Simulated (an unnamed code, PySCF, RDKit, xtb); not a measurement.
**CH5NNaS+: from the formula to a structure**

Given the formula CH5NNaS+ (charge +1) and nothing else, which arrangement of the atoms is the most stable in the gas at 298.15 K, and what are its properties?

Plan: many cheap relaxations first (GFN2-xTB), then density-functional screening, relaxation at r2SCAN-D4/def2-SVP, vibrations and a final energy. The numbers are computed, not measured.

4 further runs of the same task are left out: 4 set aside as unsound or not needed.

**1. Drawing up candidates**

All bonding patterns within simple valence rules are listed by program: one Lewis structure each, at most two rings and one unusual centre or charged pair. O–O, O–halogen and N–halogen bonds and N–N–N chains are not drawn. That gives 66 candidates.

c018 C[SH+][NH][Na]; c019 [NH3+][C@H]([Na])S; c029 C1[NH2+][Na-][SH+]1; c030 C/[S+]=[NH+]\[NaH-]; c038 [CH3][Na-][S+]=[NH2+]; c057 C[S@+](N)[Na]; c065 [NH2+]=[CH][Na-][SH2+]; c081 [SH2+][C@@H]1[NH2+][Na-]1; c091 [NaH-]/[NH+]=C\[SH2+]; c096 [NaH-][NH2+]C=[SH+]; c133 [NaH-]/[NH+]=C/[SH2+]; c137 [NH3+]/C=[SH]\[Na]; c144 [CH2]1[Na-][NH2+][SH+]1; c195 C/[NH+]=[S+]\[NaH-]; c215 [CH2]1[NH2+][SH+][Na-]1; c222 [NH3+]C[S][Na]; c268 [NH3+][Na-][CH]=[SH+]; c276 [NH3+]/[SH]=[CH]/[Na]; c280 [NH3+]/C=[S+]\[NaH-]; c324 C=[SH][NH2+][Na]; c327 [Na][CH2]N[SH2+]; c335 C/[NH+]=[S+]/[NaH-]; c361 [NH3+][CH+][Na-][SH]; c397 C[N]([Na])[SH2+]; c406 C[NH2+][S][Na]; c412 [NH3+]S[CH2][Na]; c417 [Na][NH]C[SH2+]; c418 [NH3+]/[SH]=[CH]\[Na]; c420 [NaH-][S@+]1C[NH2+]1; c421 C=[N+]([NaH-])[SH2+]; c426 [CH2+][Na-][NH2+]S; c434 [NH3+]/C=[SH]/[Na]; c437 C=[S@]([NH3+])[Na]; c440 C[N@@H+]1[Na-][SH+]1; c447 C[N+]([NaH-])=[SH+]; c460 CN[SH+][Na]; c462 [CH2+][Na-][SH+]N; c473 [SH2+][N@@H+]1[CH2][Na-]1; c508 C/[S+]=[NH+]/[NaH-]; c517 C=[NH+][Na-][SH2+]; and 26 more.

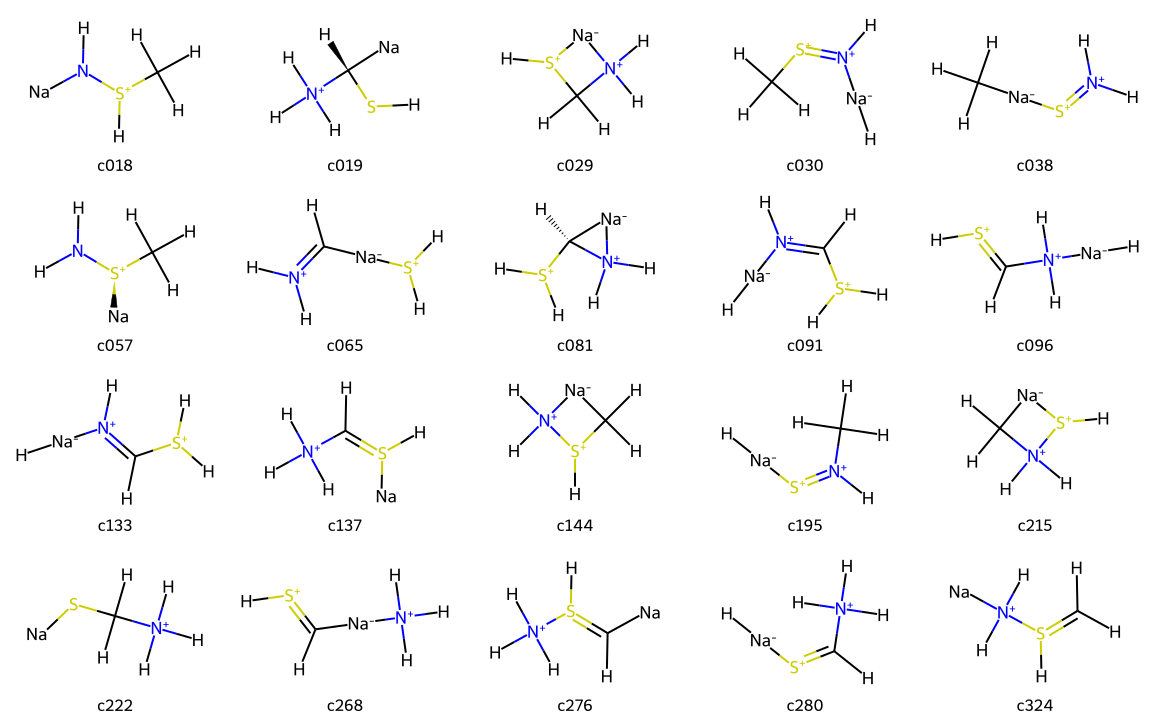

Structural formulas of the candidates (the first 20).

Candidates are built by distance geometry, with a force field where one applies, in up to four conformers (letters a to d). 6 starts with atoms placed at random are added, to find patterns that the rules miss.

**2. Cheap relaxation of all starts**

All 83 starts are relaxed the same way. One of them, c726a (enumerated, embedded by distance geometry and UFF), in full:

File start.xyz:

```xyz
9
c726a
C     -2.828785     0.778833    -1.043626
N     -2.087560     1.366844     0.032734
Na    -1.011372    -0.049157     1.184512
S     -1.344733     1.567669    -1.551108
H     -0.053070    -1.359496     2.140446
H     -2.526558     2.299325     0.304716
H     -3.738852     1.334419    -1.340602
H     -2.752137    -0.323920    -1.019932
H     -1.615110     2.786972    -2.071986
```

Command:

```console
xtb start.xyz --gfn 2 --opt --chrg 1
```

Log (excerpt; [...] marks lines left out):

```text
* xtb version 6.7.1
[...]
          :  # basis functions                  27          :
[...]
          :  # electrons                        20          :
[...]
          :  Hamiltonian                  GFN2-xTB          :
[...]
          :  net charge                          1          :
          :  unpaired electrons                  0          :
[...]
   *** convergence criteria satisfied after 28 iterations ***
[...]
   *** GEOMETRY OPTIMIZATION CONVERGED AFTER 89 ITERATIONS ***
[...]
   *** convergence criteria satisfied after 3 iterations ***
[...]
         ::                     SUMMARY                     ::
         :::::::::::::::::::::::::::::::::::::::::::::::::::::
         :: total energy             -10.620777377105 Eh    ::
         :: gradient norm              0.000526088162 Eh/a0 ::
         :: HOMO-LUMO gap              1.508020169596 eV    ::
         ::.................................................::
         :: SCC energy               -10.716080287397 Eh    ::
         :: -> isotropic ES            0.121200709739 Eh    ::
         :: -> anisotropic ES         -0.001329354878 Eh    ::
         :: -> anisotropic XC          0.015608144684 Eh    ::
         :: -> dispersion             -0.005327490114 Eh    ::
         :: repulsion energy           0.095302910291 Eh    ::
         :: add. restraining           0.000000000000 Eh    ::
         :: total charge               1.000000000000 e     ::
         :::::::::::::::::::::::::::::::::::::::::::::::::::::
[...]
        10        2.0000           -0.5067885             -13.7904 (HOMO)
        11                         -0.4513697             -12.2824 (LUMO)
[...]
          | TOTAL ENERGY              -10.620777377105 Eh   |
          | GRADIENT NORM               0.000526088162 Eh/α |
          | HOMO-LUMO GAP               1.508020169596 eV   |
           -------------------------------------------------
[...]
```

**3. Distinct minima at GFN2-xTB**

64 of the 83 relaxations converged; 18 ended on a minimum already found. 46 distinct structures remain, the lowest 22 here:

| label | start | SMILES after | spin | energy (kcal/mol) | note |
| --- | --- | --- | --- | --- | --- |
| c637a | drawn | [CH2]1[NH2][Na][SH]1 ‡ | singlet | 0.0 | bonds changed |
| c721b | drawn | NC[SH+][Na] | singlet | 5.0 |  |
| c721a | drawn | NC[SH+][Na] | singlet | 5.0 |  |
| c420a | drawn | NC[SH+][Na] | singlet | 6.0 | bonds changed |
| c460a | drawn | [CH3][NH][SH].[Na] ‡ | singlet | 8.8 | fell apart |
| c440a | drawn | CN[SH+][Na] | singlet | 11.0 | bonds changed |
| c745a | drawn | [CH3][NH][SH].[Na] ‡ | singlet | 11.8 | loosely bound |
| c057a | drawn | [CH3][S]1[NH2][Na]1 ‡ | singlet | 12.2 | bonds changed |
| c980a | drawn | [CH3][S][NH2].[Na] ‡ | singlet | 12.3 | loosely bound |
| c980b | drawn | [CH3][S]1[NH2][Na]1 ‡ | singlet | 12.5 | bonds changed |
| c406a | drawn | C[NH2+][S][Na] | singlet | 17.3 |  |
| c222a | drawn | [NH3+]C[S][Na] | singlet | 17.5 |  |
| c327a | drawn | [CH2][NH][Na][SH2] ‡ | singlet | 18.3 | bonds changed |
| c327b | drawn | [CH2][NH][Na][SH2] ‡ | singlet | 18.3 | bonds changed |
| c417a | drawn | [CH2][NH][Na][SH2] ‡ | singlet | 18.3 | bonds changed |
| c670a | drawn | [CH2][S][Na][NH3] ‡ | singlet | 27.3 |  |
| c437a | drawn | [CH2][S][Na][NH3] ‡ | singlet | 28.0 | bonds changed |
| c864a | drawn | C[SH+][NH][Na] | singlet | 28.3 | bonds changed |
| c166 | random | [H][H].[Na][NH][CH][SH] ‡ | singlet | 28.6 | loosely bound |
| c765a | drawn | [CH2][NH2].[Na][SH] ‡ | singlet | 28.6 | fell apart |
| c091a | drawn | [H][H].[Na][NH][CH][SH] ‡ | singlet | 29.1 | loosely bound |
| c018b | drawn | [CH3][SH][NH][Na] ‡ | singlet | 29.5 |  |

‡ marks the bonded skeleton alone, with all bonds drawn single: no Lewis structure was assigned that passes a check against the bond lengths.

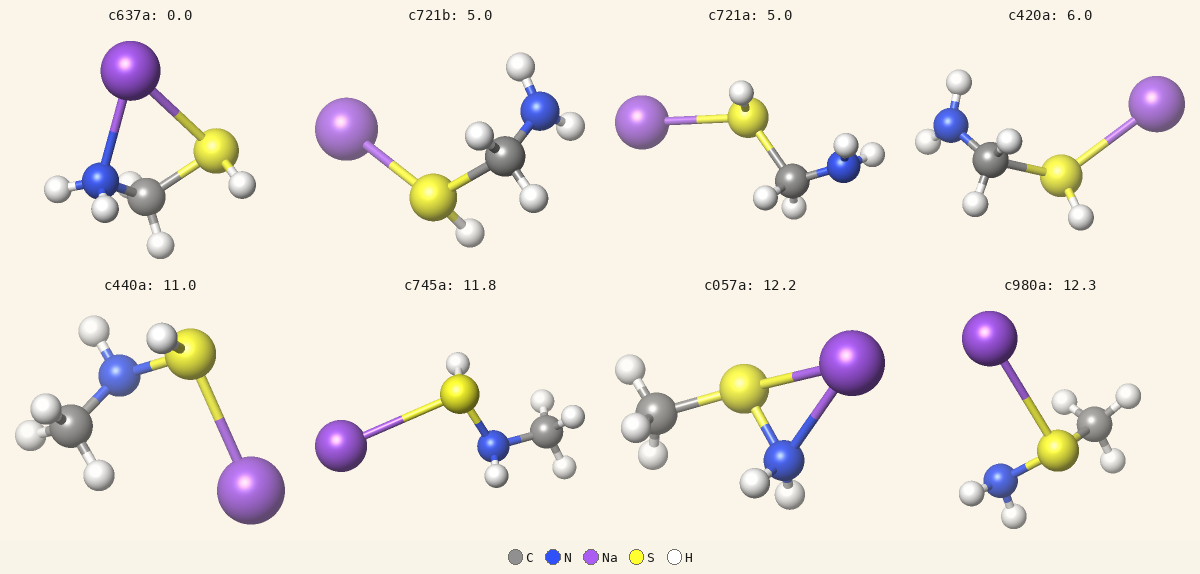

The 8 lowest minima that did not fall apart, with their GFN2-xTB energies in kcal/mol.

**4. Second filter: single points**

A choice of the minima (the low ones first, few conformers of a pattern, up to a cap) and the lowest that fell apart get a single point at r2SCAN-D4/def2-SVP on the tight-binding geometry, and one at HF/STO-3G for comparison. The lowest singlets are also tried as triplets at the same geometry (label ending in t). Within 40 kcal/mol but not screened, among others: c420a, c417a, c091a, c018b, c397a. The first, c637a:

File input.yaml:

```yaml
crystal:
  periodic: [false, false, false]
  atoms:
    - {symbol: C, position_ang: [-2.174802, 1.480438, -0.799266]}
    - {symbol: "N", position_ang: [-1.016775, 0.697933, -0.421120]}
    - {symbol: Na, position_ang: [-2.057303, -1.603843, -0.158648]}
    - {symbol: S, position_ang: [-3.718385, 0.729475, -0.162586]}
    - {symbol: H, position_ang: [-3.663289, 1.241492, 1.065810]}
    - {symbol: H, position_ang: [-2.299750, 1.467346, -1.884251]}
    - {symbol: H, position_ang: [-2.153552, 2.514971, -0.440817]}
    - {symbol: H, position_ang: [-0.636210, 1.048514, 0.456410]}
    - {symbol: H, position_ang: [-0.281390, 0.822035, -1.112534]}
basis:
  gaussian:
    orbitals: def2-SVP
total_charge: 1
hamiltonian:
  xc: r2scan
  dispersion: d4
scf:
  lower_state_search: "off"
```

Command:

```console
dft run input.yaml --threads 2 --pin off --max-ram 4350MiB --events-out events.jsonl --progress --plain --runs-dir runs
```

Log (excerpt; [...] marks lines left out):

```text
Warning: RAYON_NUM_THREADS=2 ignored (pool sized by the plan → 2); use --threads N
Functional definition: r2SCAN
  name "r2SCAN"
[...]
1000 factors; their error is unknown
[...]
mean field -17845.78476106 eV, -655.8204936615 hartree, gradient 5.0e-6 eV, S^2 0.000000; 0 other end points of the search recorded, 0 dependent functions left out
reference -17845.78477790 eV, -655.8204942803 hartree; 22, 22 occupied and 64, 64 virtual orbitals, 1000 factors
Total energy: -17845.82021749 eV, -655.8217966614 hartree
Checks for a lower state left out: stability, starts, cluster_reference, orbital_swaps, neighbouring_geometries, increment
```

It took 4.5 s on 2 threads of AMD EPYC (Zen 3), shared host.

Relative energies in kcal/mol, each column from its lowest structure that stays in one piece:

| label | SMILES | spin | GFN2-xTB | HF/STO-3G | r2SCAN-D4/def2-SVP |
| --- | --- | --- | --- | --- | --- |
| c637a | [CH2]1[NH2][Na][SH]1 ‡ | singlet | 0.0 | 0.0 | 0.0 |
| c721a | NC[SH+][Na] | singlet | 5.0 | 32.9 | 9.9 |
| c721b | NC[SH+][Na] | singlet | 5.0 | 31.9 | 11.4 |
| c222a | [NH3+]C[S][Na] | singlet | 17.5 | 57.5 | 12.1 |
| c327a | [CH2][NH][Na][SH2] ‡ | singlet | 18.3 | 32.1 | 12.8 |
| c327b | [CH2][NH][Na][SH2] ‡ | singlet | 18.3 | 32.7 | 12.8 |
| c670a | [CH2][S][Na][NH3] ‡ | singlet | 27.3 | 35.7 | 12.9 |
| c437a | [CH2][S][Na][NH3] ‡ | singlet | 28.0 | 35.9 | 13.6 |
| c980b | [CH3][S]1[NH2][Na]1 ‡ | singlet | 12.5 | 5.4 | 13.8 |
| c057a | [CH3][S]1[NH2][Na]1 ‡ | singlet | 12.2 | 9.4 | 14.5 |
| c406a | C[NH2+][S][Na] | singlet | 17.3 | 42.1 | 23.7 |
| c440a | CN[SH+][Na] | singlet | 11.0 | 28.0 | 27.4 |
| c980a | [CH3][S][NH2].[Na] ‡ | singlet | 12.3 | 30.6 | 28.3 |
| c745a | [CH3][NH][SH].[Na] ‡ | singlet | 11.8 | 36.2 | 34.2 |
| c460a | [CH3][NH][SH].[Na] ‡ | singlet | 8.8 | 41.2 | 34.2 |
| c166 | [H][H].[Na][NH][CH][SH] ‡ | singlet | 28.6 | 56.3 | 36.7 |
| c864a | C[SH+][NH][Na] | singlet | 28.3 | 77.4 | 45.9 |
| c721at | NC[SH+][Na] | triplet | – | – | 115.8 |
| c637at | [CH2]1[NH2][Na][SH]1 ‡ | triplet | – | – | 130.3 |

‡ marks the bonded skeleton alone, with all bonds drawn single: no Lewis structure was assigned that passes a check against the bond lengths.

Measured from c637a, GFN2-xTB misplaces c745a by 22 kcal/mol against r2SCAN-D4/def2-SVP, so minima dropped on its energies alone could hide the lowest isomer.

**5. Third filter: density-functional geometries**

6 candidates are relaxed at r2SCAN-D4/def2-SVP (chosen among the lowest in one piece). The first, c637a:

Edit input.yaml of step 4 so:

```diff
@@ -4,3 +4,3 @@
     - {symbol: C, position_ang: [-2.174802, 1.480438, -0.799266]}
-    - {symbol: "N", position_ang: [-1.016775, 0.697933, -0.421120]}
+    - {symbol: N, position_ang: [-1.016775, 0.697933, -0.421120]}
     - {symbol: Na, position_ang: [-2.057303, -1.603843, -0.158648]}
@@ -21 +21,3 @@
   lower_state_search: "off"
+relax:
+  f_tol: 0.003
```

Command:

```console
dft run input.yaml --threads 2 --pin off --max-ram 4350MiB --events-out events.jsonl --progress --plain --runs-dir runs
```

Log (excerpt; [...] marks lines left out):

```text
Warning: RAYON_NUM_THREADS=2 ignored (pool sized by the plan → 2); use --threads N
[...]
[... 2 set-up lines as earlier in the session ...]
[...]
1000 factors; their error is unknown
[...]
mean field -17845.78476037 eV, -655.8204936362 hartree, gradient 1.8e-6 eV, S^2 0.000000; 0 other end points of the search recorded, 0 dependent functions left out
[...]
reference -17845.78477721 eV, -655.8204942550 hartree; 22, 22 occupied and 64, 64 virtual orbitals, 1000 factors
[...]
Atom 5 at    -2.298449     1.478524    -1.891473 Å, force    -0.000143     0.000079    -0.000191 eV/Å
Atom 6 at    -2.136511     2.519492    -0.462301 Å, force    -0.000153     0.000513     0.000015 eV/Å
Atom 7 at    -0.629074     1.005779     0.455872 Å, force    -0.000392    -0.000208    -0.000052 eV/Å
Atom 8 at    -0.266791     0.826184    -1.114351 Å, force    -0.000254    -0.000085     0.000028 eV/Å
Dipole moment:     0.782134    -0.876647     0.200089 e Å
Checks for a lower state left out: stability, starts, cluster_reference, orbital_swaps, neighbouring_geometries, increment
```

Run time: 45 s. Hardware: 2 threads of AMD EPYC (Zen 3), shared host.

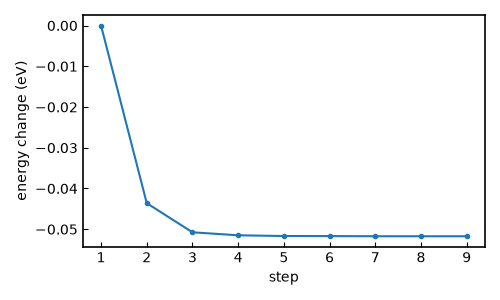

Energy along the run, all evaluated steps.

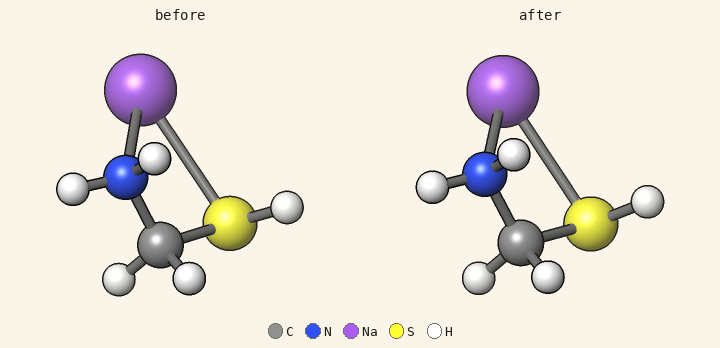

Before and after, at one scale.

After the run. Bond lengths: C1–N2 1.468 Å, N2–Na3 2.413 Å, C1–S4 1.840 Å, Na3–S4 2.832 Å, S4–H5 1.354 Å, C1–H6 1.100 Å, C1–H7 1.101 Å, N2–H8 1.024 Å, N2–H9 1.024 Å. Some angles: C1–N2–Na3 100.6°, N2–C1–S4 112.8°, N2–Na3–S4 63.0°, C1–S4–Na3 78.2°, C1–N2–H8 109.6°, C1–N2–H9 109.3°, Na3–N2–H8 110.2°, Na3–N2–H9 122.3°, N2–C1–H6 109.5°, N2–C1–H7 114.2°.

**6. After refinement**

| label | spin | r2SCAN-D4/def2-SVP (kcal/mol) | r2SCAN-D4/def2-SVP, relaxed (kcal/mol) | time | note |
| --- | --- | --- | --- | --- | --- |
| c637a | singlet | 0.0 | 0.0 | 45 s |  |
| c721a | singlet | 9.9 | 9.9 | 45 s |  |
| c721b | singlet | 11.4 | 11.1 | 68 s |  |
| c222a | singlet | 12.1 | 12.1 | 45 s |  |
| c327a | singlet | 12.8 | 12.3 | 3.6 min |  |
| c327b | singlet | 12.8 | 12.3 | 67 s | same minimum as c327a |

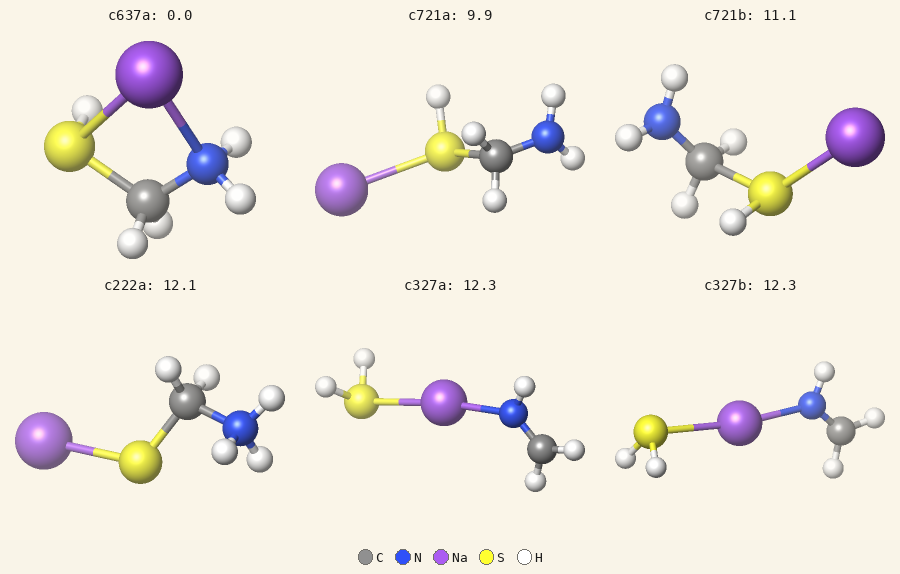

The relaxed structures, with energies at r2SCAN-D4/def2-SVP in kcal/mol.

**7. Harmonic analysis of the finalists**

The lowest few in one piece go on as finalists (c222a, c327a drop out). Harmonic vibrations at r2SCAN-D4/def2-SVP test each finalist and give the zero-point energy and the thermal terms. The first, c637a:

File input.yaml:

```yaml
crystal:
  periodic: [false, false, false]
  atoms:
    - {symbol: C, position_ang: [-2.185254, 1.471537, -0.797315]}
    - {symbol: N, position_ang: [-1.013388, 0.667539, -0.431211]}
    - {symbol: Na, position_ang: [-2.039420, -1.494572, -0.122773]}
    - {symbol: S, position_ang: [-3.764358, 0.750246, -0.188024]}
    - {symbol: H, position_ang: [-3.668211, 1.173633, 1.094573]}
    - {symbol: H, position_ang: [-2.298449, 1.478524, -1.891473]}
    - {symbol: H, position_ang: [-2.136511, 2.519492, -0.462301]}
    - {symbol: H, position_ang: [-0.629074, 1.005779, 0.455872]}
    - {symbol: H, position_ang: [-0.266791, 0.826184, -1.114351]}
basis:
  gaussian:
    orbitals: def2-SVP
phonons: {}
total_charge: 1
scf:
  lower_state_search: off
hamiltonian:
  xc: r2scan
  dispersion: d4
```

Command:

```console
dft run input.yaml --threads 2 --pin off --max-ram 4350MiB --events-out events.jsonl --progress --plain --runs-dir runs
```

Log (excerpt; [...] marks lines left out):

```text
Warning: RAYON_NUM_THREADS=2 ignored (pool sized by the plan → 2); use --threads N
[... 2 set-up lines as earlier in the session ...]
[...]
1000 factors; their error is unknown
[...]
mean field -17845.83647324 eV, -655.8223940492 hartree, gradient 2.5e-6 eV, S^2 0.000000; 0 other end points of the search recorded, 0 dependent functions left out
[...]
reference -17845.83649005 eV, -655.8223946670 hartree; 22, 22 occupied and 64, 64 virtual orbitals, 1000 factors
[...]
Atom 7 at    -0.629074     1.005779     0.455872 Å, force    -0.000409    -0.000205    -0.000071 eV/Å
Atom 8 at    -0.266791     0.826184    -1.114351 Å, force    -0.000357    -0.000057     0.000031 eV/Å
Dipole moment:     0.782131    -0.876644     0.200091 e Å
Vibrations: 121.80 174.29 234.05 371.42 380.27 483.03 655.95 778.23 955.18 1002.25 1064.83 1189.05 1297.20 1356.91 1458.13 1633.07 2679.05 3075.63 3151.61 3470.66 3541.97 cm⁻¹, zero-point energy 1.802395 eV
Checks for a lower state left out: stability, starts, cluster_reference, orbital_swaps, neighbouring_geometries, increment
```

It took 4.2 min on 2 threads of AMD EPYC (Zen 3), shared host.

**8. Thermal terms of the finalists**

At 298.15 K and 1 atm, ideal gas, rigid rotor and harmonic oscillator:

| label | SMILES | spin | point group | lowest mode (cm⁻¹) | zero-point (kcal/mol) | G − E (kcal/mol) |
| --- | --- | --- | --- | --- | --- | --- |
| c637a | [CH2]1[NH2][Na][SH]1 ‡ | singlet | C1 | 122 | 41.6 | 22.6 |
| c721a | NC[SH+][Na] | singlet | C1 | 55 | 40.6 | 20.5 |
| c721b | NC[SH+][Na] | singlet | C1 | 40 | 40.5 | 20.2 |

Chiral structures get −RT ln 2 for their mirror image.

‡ marks the bonded skeleton alone, with all bonds drawn single: no Lewis structure was assigned that passes a check against the bond lengths.

**9. The final energy**

Each finalist gets a single point at CCSD(T)/def2-TZVP.

c637a, CCSD(T)/def2-TZVP:

Edit input.yaml of step 7 so:

```diff
@@ -4,3 +4,3 @@
     - {symbol: C, position_ang: [-2.185254, 1.471537, -0.797315]}
-    - {symbol: N, position_ang: [-1.013388, 0.667539, -0.431211]}
+    - {symbol: "N", position_ang: [-1.013388, 0.667539, -0.431211]}
     - {symbol: Na, position_ang: [-2.039420, -1.494572, -0.122773]}
@@ -14,9 +14,8 @@
   gaussian:
-    orbitals: def2-SVP
-phonons: {}
+    orbitals: def2-TZVP
 total_charge: 1
-scf:
-  lower_state_search: off
-hamiltonian:
-  xc: r2scan
-  dispersion: d4
+magnetization:
+  spin_polarized: false
+correlation:
+  method: ccsd_t
+  frozen_orbitals: {H: 0, Na: 1, C: 1, S: 5, "N": 1}
```

Command:

```console
dft run input.yaml --threads 2 --pin off --max-ram 4350MiB --events-out events.jsonl --progress --plain --runs-dir runs
```

Log (excerpt; [...] marks lines left out):

```text
Warning: RAYON_NUM_THREADS=2 ignored (pool sized by the plan → 2); use --threads N
Functional definition: HF
  name "HF"
[...]
1157 factors; integrals over basis functions are off by at most 1.3e-3 eV
[...]
mean field -17810.30075508 eV, -654.5164804937 hartree, gradient 6.5e-6 eV, S^2 0.000000; 0 other end points of the search recorded, 0 dependent functions left out
8 core orbitals not correlated: weight in the atoms' cores, before any rotation towards them, 1.000 or more for the frozen orbitals, at most 0.000 for the correlated occupied ones
reference -17810.30075508 eV, -654.5164804937 hartree; 14, 14 occupied and 139, 139 virtual orbitals, 1157 factors
second order -19.53794481 eV of doubles, -0.00000000 eV of singles
cycle   1  -20.22761981 eV  change   -6.9e-1 eV  update   8.2e-2
[...]
cycle   8  -20.72712058 eV  change    6.4e-6 eV  update   3.4e-5
perturbative correction -0.71130455 eV, -0.0261399602 hartree
Total energy: -17831.73918021 eV, -655.3043280858 hartree
```

Run time: 1.7 min. Hardware: 2 threads of AMD EPYC (Zen 3), shared host; peak memory 1.4 GiB.

[end of part 1 of 2]
